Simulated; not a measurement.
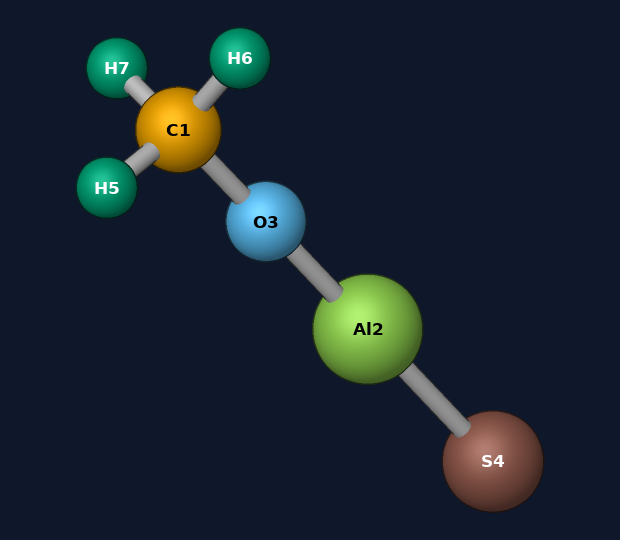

The questions are on Mulliken charges. Computed geometry: PBE0-D4/def2-TZVP optimisation. No frequency run is at hand to confirm it as a minimum. Level of theory: RKS PBE0-D4/def2-TZVP.

Give the Mulliken charges atom by atom.

```tsv
atom	value (e)
C1	−0.21
Al2	0.36
O3	−0.21
S4	−0.33
H5	0.13
H6	0.13
H7	0.13
```

Mulliken values depend strongly on the basis set and can even reverse the polarity of a bond.

Timing: the PBE0-D4/def2-TZVP run behind this (7 atoms in its input) took 53 s on 2 threads of Arm Neoverse V2. The host was shared, and the program was a development build.
